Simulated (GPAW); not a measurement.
Run report: PHF3 (charge +1), molecular dynamics

PHF3, charge +1, SMILES F[PH+](F)F, computed with revPBE/dzp, RKS, dispersion D3(BJ), scalar-relativistic datasets (GPAW 26.7.0).

The geometry comes from this level: GFN2-xTB.

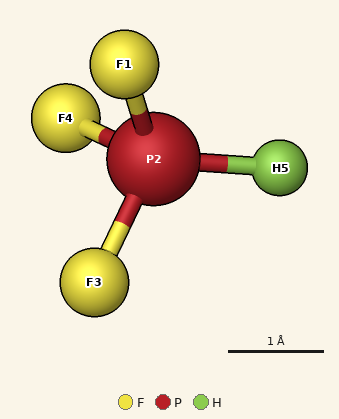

*The starting structure (ball-and-stick view, seen at a tilt; atoms are numbered from 1 in the order of the input).*

## Input file (run.py)
```python
import numpy as np
from ase import Atoms, units
from ase.calculators.mixing import SumCalculator
from ase.md.nvtberendsen import NVTBerendsen
from ase.md.velocitydistribution import MaxwellBoltzmannDistribution, Stationary, ZeroRotation
from dftd3.ase import DFTD3
from gpaw import GPAW
from gpaw.utilities.adjust_cell import adjust_cell

atoms = Atoms('FPFFH',
    positions=[[ -0.656630,  -0.057650,   1.326690],
               [  0.069480,   0.083300,  -0.005190],
               [  0.694150,  -1.289710,  -0.222090],
               [ -1.059590,   0.131070,  -1.027050],
               [  0.952580,   1.133000,  -0.072370]])
adjust_cell(atoms, 4.5, h=0.18)

dft = GPAW(mode='lcao',
           basis='dzp',
           xc='revPBE',
           h=0.18,
           symmetry='off',
           maxiter=120,
           charge=1,
           txt='F3HP.txt')
atoms.calc = SumCalculator([DFTD3(method='revPBE', damping='d3bj'), dft])

rng = np.random.default_rng(918)
MaxwellBoltzmannDistribution(atoms, temperature_K=100, rng=rng)
Stationary(atoms)
ZeroRotation(atoms)
dyn = NVTBerendsen(atoms, timestep=0.25 * units.fs, temperature_K=100, taut=50 * units.fs, trajectory='md.traj', logfile='-')
dyn.run(20)
```

Run on 1 thread of Intel Xeon (Sapphire Rapids), 64 GiB of memory available, shared host.

Run as:
```bash
python3 run.py
```

## Output
```
DeprecationWarning: Use thermalize_momenta
Time[ps]      Etot[eV]     Epot[eV]     Ekin[eV]    T[K]
0.0000         -11.1467     -11.2064       0.0597    92.4
0.0003         -11.1466     -11.2025       0.0559    86.6
0.0005         -11.1465     -11.1997       0.0532    82.3
0.0007         -11.1464     -11.1981       0.0517    80.0
0.0010         -11.1464     -11.1980       0.0517    79.9
0.0013         -11.1464     -11.1996       0.0532    82.3
0.0015         -11.1464     -11.2027       0.0563    87.1
0.0018         -11.1465     -11.2073       0.0608    94.1
0.0020         -11.1467     -11.2133       0.0666   103.1
0.0022         -11.1469     -11.2203       0.0734   113.6
0.0025         -11.1472     -11.2280       0.0809   125.1
0.0028         -11.1476     -11.2362       0.0886   137.1
0.0030         -11.1480     -11.2444       0.0964   149.1
0.0032         -11.1485     -11.2522       0.1038   160.6
0.0035         -11.1490     -11.2595       0.1105   171.0
0.0037         -11.1496     -11.2660       0.1164   180.1
0.0040         -11.1503     -11.2716       0.1213   187.7
0.0043         -11.1510     -11.2760       0.1251   193.5
0.0045         -11.1517     -11.2794       0.1277   197.6
0.0047         -11.1524     -11.2816       0.1292   199.9
0.0050         -11.1531     -11.2828       0.1297   200.7
```

## Trajectory as extended XYZ (Å, eV, eV/Å), 19 of the 21 frames kept, from step=0 to step=20
```
5
Properties=species:S:1:pos:R:3:forces:R:3 step=0 time_fs=0.0 energy=-11.20641 temperature=92.4
F     5.1569    5.7807    6.9369   -0.2990   0.6102   1.4277
P     5.8830    5.9217    5.6050   -1.1748  -1.4371   0.0703
F     6.5077    4.5486    5.3881    1.3316  -0.7608  -0.2866
F     4.7539    5.9694    4.5831   -0.6141   0.8320  -1.1489
H     6.7661    6.9714    5.5378    0.8244   0.9695  -0.0642
5
Properties=species:S:1:pos:R:3:forces:R:3 step=1 time_fs=0.2 energy=-11.20255 temperature=86.6
F     5.1573    5.7807    6.9372   -0.2982   0.6058   1.4159
P     5.8829    5.9212    5.6048   -1.2660  -1.4854   0.0870
F     6.5077    4.5488    5.3885    1.3415  -0.7744  -0.2928
F     4.7540    5.9699    4.5827   -0.6133   0.8213  -1.1411
H     6.7593    6.9716    5.5382    0.8957   1.0410  -0.0705
5
Properties=species:S:1:pos:R:3:forces:R:3 step=2 time_fs=0.5 energy=-11.19969 temperature=82.3
F     5.1577    5.7808    6.9375   -0.2987   0.6010   1.4048
P     5.8828    5.9208    5.6046   -1.3324  -1.5100   0.1008
F     6.5078    4.5489    5.3888    1.3500  -0.7859  -0.2984
F     4.7540    5.9705    4.5823   -0.6139   0.8101  -1.1330
H     6.7530    6.9725    5.5386    0.9547   1.0978  -0.0740
5
Properties=species:S:1:pos:R:3:forces:R:3 step=3 time_fs=0.8 energy=-11.19812 temperature=80.0
F     5.1580    5.7808    6.9379   -0.2969   0.5969   1.3909
P     5.8826    5.9203    5.6044   -1.3940  -1.5242   0.1155
F     6.5079    4.5490    5.3892    1.3590  -0.7976  -0.3045
F     4.7541    5.9711    4.5818   -0.6117   0.7989  -1.1237
H     6.7472    6.9740    5.5389    0.9972   1.1363  -0.0770
5
Properties=species:S:1:pos:R:3:forces:R:3 step=4 time_fs=1.0 energy=-11.19804 temperature=79.9
F     5.1584    5.7809    6.9383   -0.2955   0.5922   1.3759
P     5.8824    5.9198    5.6043   -1.4368  -1.5164   0.1289
F     6.5081    4.5490    5.3895    1.3667  -0.8091  -0.3104
F     4.7541    5.9717    4.5813   -0.6096   0.7867  -1.1135
H     6.7421    6.9762    5.5392    1.0239   1.1548  -0.0802
5
Properties=species:S:1:pos:R:3:forces:R:3 step=6 time_fs=1.5 energy=-11.20270 temperature=87.1
F     5.1591    5.7811    6.9394   -0.2933   0.5816   1.3428
P     5.8820    5.9187    5.6039   -1.4654  -1.4348   0.1509
F     6.5086    4.5490    5.3901    1.3781  -0.8303  -0.3219
F     4.7541    5.9729    4.5802   -0.6046   0.7612  -1.0911
H     6.7336    6.9825    5.5396    1.0257   1.1233  -0.0817
5
Properties=species:S:1:pos:R:3:forces:R:3 step=7 time_fs=1.8 energy=-11.20734 temperature=94.1
F     5.1595    5.7812    6.9399   -0.2921   0.5759   1.3244
P     5.8817    5.9181    5.6037   -1.4535  -1.3635   0.1596
F     6.5089    4.5490    5.3905    1.3815  -0.8389  -0.3272
F     4.7540    5.9736    4.5796   -0.6011   0.7484  -1.0788
H     6.7303    6.9867    5.5398    0.9992   1.0761  -0.0777
5
Properties=species:S:1:pos:R:3:forces:R:3 step=8 time_fs=2.0 energy=-11.21330 temperature=103.1
F     5.1598    5.7813    6.9405   -0.2916   0.5680   1.3040
P     5.8814    5.9175    5.6036   -1.4197  -1.2614   0.1677
F     6.5093    4.5489    5.3907    1.3827  -0.8504  -0.3329
F     4.7540    5.9743    4.5790   -0.5975   0.7337  -1.0661
H     6.7276    6.9915    5.5399    0.9605   1.0098  -0.0728
5
Properties=species:S:1:pos:R:3:forces:R:3 step=9 time_fs=2.2 energy=-11.22031 temperature=113.6
F     5.1601    5.7815    6.9412   -0.2908   0.5614   1.2832
P     5.8811    5.9168    5.6034   -1.3744  -1.1485   0.1740
F     6.5097    4.5488    5.3910    1.3829  -0.8583  -0.3381
F     4.7539    5.9750    4.5783   -0.5931   0.7205  -1.0527
H     6.7254    6.9968    5.5399    0.9074   0.9273  -0.0679
5
Properties=species:S:1:pos:R:3:forces:R:3 step=10 time_fs=2.5 energy=-11.22805 temperature=125.1
F     5.1604    5.7817    6.9419   -0.2900   0.5543   1.2610
P     5.8808    5.9161    5.6033   -1.3161  -1.0196   0.1791
F     6.5101    4.5487    5.3913    1.3814  -0.8651  -0.3430
F     4.7538    5.9757    4.5776   -0.5881   0.7066  -1.0383
H     6.7238    7.0027    5.5399    0.8428   0.8301  -0.0636
5
Properties=species:S:1:pos:R:3:forces:R:3 step=11 time_fs=2.8 energy=-11.23618 temperature=137.1
F     5.1607    5.7818    6.9426   -0.2893   0.5461   1.2365
P     5.8804    5.9155    5.6031   -1.2471  -0.8777   0.1832
F     6.5106    4.5486    5.3916    1.3769  -0.8701  -0.3477
F     4.7537    5.9765    4.5769   -0.5818   0.6916  -1.0226
H     6.7227    7.0090    5.5399    0.7679   0.7232  -0.0596
5
Properties=species:S:1:pos:R:3:forces:R:3 step=12 time_fs=3.0 energy=-11.24435 temperature=149.1
F     5.1610    5.7820    6.9434   -0.2881   0.5384   1.2116
P     5.8800    5.9147    5.6029   -1.1693  -0.7251   0.1866
F     6.5111    4.5484    5.3918    1.3718  -0.8744  -0.3523
F     4.7535    5.9772    4.5761   -0.5747   0.6777  -1.0074
H     6.7220    7.0158    5.5398    0.6850   0.6038  -0.0545
5
Properties=species:S:1:pos:R:3:forces:R:3 step=13 time_fs=3.2 energy=-11.25223 temperature=160.6
F     5.1613    5.7823    6.9442   -0.2866   0.5302   1.1854
P     5.8796    5.9140    5.6028   -1.0851  -0.5652   0.1893
F     6.5117    4.5482    5.3921    1.3649  -0.8771  -0.3569
F     4.7534    5.9780    4.5753   -0.5667   0.6641  -0.9923
H     6.7218    7.0229    5.5397    0.5981   0.4763  -0.0500
5
Properties=species:S:1:pos:R:3:forces:R:3 step=14 time_fs=3.5 energy=-11.25953 temperature=171.0
F     5.1616    5.7825    6.9450   -0.2848   0.5213   1.1583
P     5.8791    5.9133    5.6027   -0.9966  -0.4007   0.1916
F     6.5123    4.5480    5.3923    1.3562  -0.8782  -0.3613
F     4.7532    5.9788    4.5745   -0.5578   0.6509  -0.9770
H     6.7219    7.0302    5.5396    0.5079   0.3441  -0.0460
5
Properties=species:S:1:pos:R:3:forces:R:3 step=16 time_fs=4.0 energy=-11.27157 temperature=187.7
F     5.1621    5.7830    6.9468   -0.2800   0.5011   1.1008
P     5.8782    5.9118    5.6024   -0.8151  -0.0702   0.1952
F     6.5137    4.5474    5.3927    1.3343  -0.8752  -0.3688
F     4.7528    5.9805    4.5727   -0.5380   0.6255  -0.9453
H     6.7229    7.0453    5.5393    0.3168   0.0767  -0.0330
5
Properties=species:S:1:pos:R:3:forces:R:3 step=17 time_fs=4.2 energy=-11.27602 temperature=193.5
F     5.1624    5.7833    6.9478   -0.2767   0.4900   1.0705
P     5.8777    5.9110    5.6022   -0.7256   0.0907   0.1968
F     6.5144    4.5471    5.3929    1.3215  -0.8710  -0.3717
F     4.7526    5.9814    4.5718   -0.5270   0.6132  -0.9279
H     6.7237    7.0529    5.5391    0.2198  -0.0571  -0.0289
5
Properties=species:S:1:pos:R:3:forces:R:3 step=18 time_fs=4.5 energy=-11.27937 temperature=197.6
F     5.1626    5.7836    6.9488   -0.2726   0.4782   1.0395
P     5.8772    5.9103    5.6021   -0.6388   0.2459   0.1983
F     6.5152    4.5468    5.3931    1.3075  -0.8649  -0.3743
F     4.7523    5.9823    4.5708   -0.5150   0.6007  -0.9095
H     6.7247    7.0604    5.5390    0.1266  -0.1905  -0.0253
5
Properties=species:S:1:pos:R:3:forces:R:3 step=19 time_fs=4.8 energy=-11.28161 temperature=199.9
F     5.1628    5.7839    6.9498   -0.2679   0.4662   1.0082
P     5.8767    5.9095    5.6020   -0.5559   0.3935   0.1998
F     6.5160    4.5464    5.3933    1.2928  -0.8569  -0.3763
F     4.7521    5.9832    4.5699   -0.5021   0.5878  -0.8903
H     6.7257    7.0678    5.5388    0.0386  -0.3225  -0.0182
5
Properties=species:S:1:pos:R:3:forces:R:3 step=20 time_fs=5.0 energy=-11.28284 temperature=200.7
F     5.1630    5.7842    6.9508   -0.2623   0.4543   0.9768
P     5.8761    5.9088    5.6019   -0.4783   0.5316   0.2013
F     6.5169    4.5460    5.3935    1.2778  -0.8471  -0.3777
F     4.7518    5.9841    4.5689   -0.4874   0.5737  -0.8695
H     6.7268    7.0749    5.5386   -0.0415  -0.4462  -0.0079
```

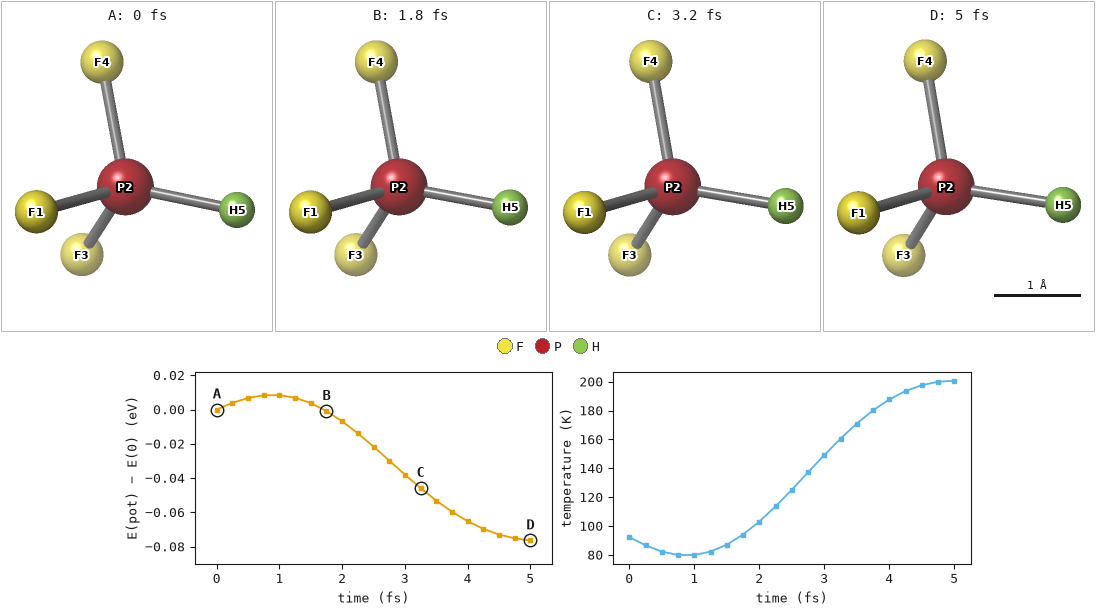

*Frames of the molecular dynamics (ball-and-stick, seen at a tilt) above the curves, on which the letters mark them.*

The trajectory kept here has 21 frames over 5 fs. The temperature starts at 92 K, ranges from 80 to 201 K and averages 173 K over the second half. The potential energy ends 0.076 eV below its first value. After an unweighted best fit of the last frame on the first, the root-mean-square displacement is 0.04 Å.

## Key numbers

```csv
quantity,value
outcome,finished
mean temperature over the second half,173 K
trajectory,"21 frames kept, 5 fs"
basis functions (step not recorded),57
wall time,95 s
peak memory,0.72 GiB
```

## Notes

So short a trajectory is not equilibrated.
